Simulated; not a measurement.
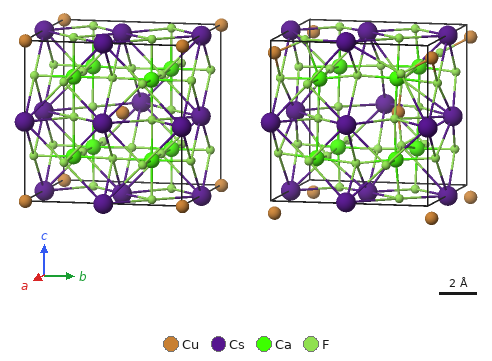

Two geometries of a defect cell of composition Cu2Cs6Ca8F24, drawn at one scale. One is the start of a relaxation, the other its converged end. Style: ball-and-stick. Shown: the cell of the calculation (origin shifted), slightly off an axis.

These are results of DFT, PBEsol, PAW, plane waves, not measurements. Settings: plane-wave cutoff 420 eV; k-point mesh 1 × 1 × 1; mesh shifted by (0.25, 0.25, 0.25); no spin polarisation; atoms relaxed in a fixed cell; force threshold 0.03 eV/Å; at most 80 steps.

Which geometry has the lower energy?

The right one is the relaxed one. Over 18 geometry steps the energy falls by 3.266 eV per cell of the calculation. The largest force component goes from 0.52 to 0.016 eV/Å. A Cu atom moves most: 1.68 Å along +b. By element the largest moves are Cu 1.68 Å, F 0.93 Å, Cs 0.33 Å, Ca 0.21 Å. The cell stays as it was. Near-neighbour distances that change, for instance: Cs–Cu 4.477 → 3.127 Å, Cu–F 3.135 → 1.858 Å, Cu–F 3.179 → 1.912 Å, Cu–F 3.134 → 1.905 Å. New bonds form: Cu–F (3.13 → 1.90 Å), Cu–F (3.14 → 1.86 Å), Cu–F (3.18 → 1.91 Å). Bonds break: Cs–F (3.21 → 4.28 Å). Among the angles between lasting bonds that change: Ca–F–Ca 177.7° → 136.0°, Ca–F–Ca 179.3° → 141.7°, Cs–F–Cs 177.9° → 146.0°. Cost: 18 s on 1 × NVIDIA GB300 Max-Q with 8 threads of Arm Neoverse-V2, peak memory 1.9 GiB.
